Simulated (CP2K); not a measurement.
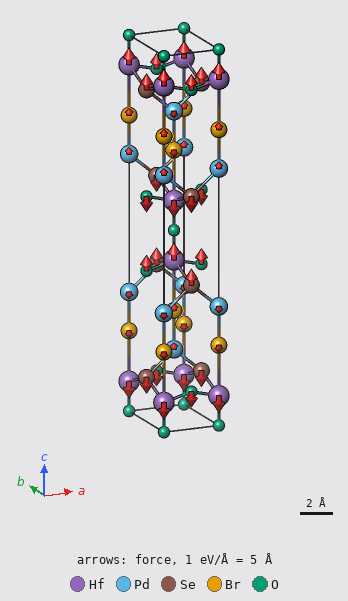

Starting geometry of crystalline Hf$_{2}$Pd$_{2}$Se$_{2}$Br$_{2}$O$_{3}$ (a generated structure, set up in Immm) with the computed forces as red arrows. Style: ball-and-stick. Shown: the conventional cell (2 times the calculation's cell), from a free direction. Lengths and directions refer to the drawn axes.

The run lets cell and atoms move.

All numbers below come from CP2K 2026.2, Kohn-Sham DFT of a periodic cell, PBE, GTH-PBE with UZH-DZVP basis.

Input
```
&GLOBAL
  PROJECT hf2pd2se2br2o3_vcrelax
  RUN_TYPE CELL_OPT
  PRINT_LEVEL LOW
&END GLOBAL
&FORCE_EVAL
  METHOD QS
  STRESS_TENSOR ANALYTICAL
  &DFT
    BASIS_SET_FILE_NAME BASIS_MOLOPT_UZH
    POTENTIAL_FILE_NAME POTENTIAL_UZH
    &MGRID
      CUTOFF 600
      REL_CUTOFF 60
      NGRIDS 4
    &END MGRID
    &QS
      METHOD GPW
      EPS_DEFAULT 1.0E-10
      EXTRAPOLATION USE_PREV_P
    &END QS
    &KPOINTS
      SCHEME MONKHORST-PACK 7 7 7
      GAMMA_CENTERED T
    &END KPOINTS
    &SCF
      SCF_GUESS ATOMIC
      EPS_SCF 1.0E-6
      MAX_SCF 100
      ADDED_MOS 40
      CHOLESKY OFF
      EPS_EIGVAL 1.0E-7
      &DIAGONALIZATION ON
        ALGORITHM STANDARD
      &END DIAGONALIZATION
      &MIXING ON
        METHOD BROYDEN_MIXING
        ALPHA 0.4
        BETA 1.5
        NBUFFER 8
      &END MIXING
      &SMEAR ON
        METHOD FERMI_DIRAC
        ELECTRONIC_TEMPERATURE 580.23
      &END SMEAR
    &END SCF
    &XC
      &XC_FUNCTIONAL
        &GGA_X_PBE
        &END GGA_X_PBE
        &GGA_C_PBE
        &END GGA_C_PBE
      &END XC_FUNCTIONAL
    &END XC
    &PRINT
      &KPOINTS ON
      &END KPOINTS
      &MULLIKEN ON
        &EACH
          CELL_OPT 0
        &END EACH
        ADD_LAST NUMERIC
      &END MULLIKEN
      &MO ON
        ENERGIES T
        OCCUPATION_NUMBERS T
        &EACH
          QS_SCF 0
          CELL_OPT 0
        &END EACH
        ADD_LAST NUMERIC
      &END MO
    &END PRINT
  &END DFT
  &SUBSYS
    &CELL
      A 12.7131120399 0.0000000000 0.0000000000
      B 11.0265209026 6.3276420983 0.0000000000
      C -11.5898268409 -4.2142677954 3.0885398633
      PERIODIC XYZ
    &END CELL
    &COORD
      Hf  21.8630149584 5.8274419904 0.0000000000
      Hf  1.8766179841 0.5002001079 0.0000000000
      Pd  16.2217659823 4.3238043986 0.0000000000
      Pd  7.5178669602 2.0038376997 0.0000000000
      Se  3.3574591711 -1.3619274878 1.5442699316
      Se  8.7923469305 3.4753017907 1.5442699316
      Br  18.6735952726 4.9773232745 0.0000000000
      Br  5.0660376699 1.3503188238 0.0000000000
      O   10.0862207324 0.4315793886 1.5442699316
      O   2.0635853692 1.6817949143 1.5442699316
      O   0.0000000000 0.0000000000 0.0000000000
    &END COORD
    &KIND Hf
      BASIS_SET DZVP-MOLOPT-PBE-GTH-q12
      POTENTIAL GTH-PBE-q12
    &END KIND
    &KIND Pd
      BASIS_SET DZVP-MOLOPT-PBE-GTH-q18
      POTENTIAL GTH-PBE-q18
    &END KIND
    &KIND Se
      BASIS_SET DZVP-MOLOPT-PBE-GTH-q6
      POTENTIAL GTH-PBE-q6
    &END KIND
    &KIND Br
      BASIS_SET DZVP-MOLOPT-PBE-GTH-q7
      POTENTIAL GTH-PBE-q7
    &END KIND
    &KIND O
      BASIS_SET DZVP-MOLOPT-PBE-GTH-q6
      POTENTIAL GTH-PBE-q6
    &END KIND
    &PRINT
      &ATOMIC_COORDINATES ON
      &END ATOMIC_COORDINATES
      &CELL ON
      &END CELL
      &SYMMETRY ON
      &END SYMMETRY
    &END PRINT
  &END SUBSYS
  &PRINT
    &FORCES ON
    &END FORCES
    &STRESS_TENSOR ON
    &END STRESS_TENSOR
  &END PRINT
&END FORCE_EVAL
&MOTION
  &CELL_OPT
    OPTIMIZER BFGS
    MAX_ITER 40
    MAX_FORCE [eV*angstrom^-1] 0.03
    RMS_FORCE [eV*angstrom^-1] 0.03
    MAX_DR 1.0E-2
    RMS_DR 1.0E-2
    EXTERNAL_PRESSURE [bar] 0.0
    PRESSURE_TOLERANCE [bar] 200
    KEEP_SPACE_GROUP T
  &END CELL_OPT
  &PRINT
    &TRAJECTORY ON
    &END TRAJECTORY
    &CELL ON
    &END CELL
    &FORCES ON
    &END FORCES
    &STRESS ON
    &END STRESS
    &RESTART OFF
    &END RESTART
    &RESTART_HISTORY OFF
    &END RESTART_HISTORY
  &END PRINT
&END MOTION
```

Launched with:
```bash
OMP_NUM_THREADS=1 mpirun -n 6 cp2k.psmp -i hf2pd2se2br2o3_vcrelax.inp -o hf2pd2se2br2o3_vcrelax.out
```

### What follows when this structure is relaxed?

It isn't relaxed: the largest force vector, on Hf atoms, is 0.23 eV/Å. The atoms end up moving mostly along the starting forces (cosine between the two patterns 0.89). The energy falls by 2.3 meV per atom in 11 geometry steps. Largest force component: 0.22 eV/Å at the start, 0.02 eV/Å at the end. The largest moves relative to the cell, 0.033 Å, are those of Se atoms. Largest moves by element: Se 0.033 Å, Br 0.022 Å, O 0.016 Å, Hf 0.015 Å. Pd stays in place. The drawn cell changes as follows: a 3.785 → 3.756 Å (−0.8 %), b 5.344 → 5.352 Å (+0.1 %), c 24.568 → 24.575 Å (0.0 %); the volume changes by −0.6 %. Near-neighbour distances that change, for instance: Br–Pd 2.537 → 2.560 Å, Hf–O 1.942 → 1.927 Å, Hf–O 1.953 → 1.939 Å, Pd–Se 2.485 → 2.495 Å. Within 0.06 Å the space group is Immm at the start and Immm at the end; at a tighter tolerance small leftover displacements or strains of the cell lower it.

Cost: the PBE cell relaxation behind this (11 atoms in its input) took 27 min on 6 MPI ranks of Arm Neoverse V1. The host was shared with other jobs.
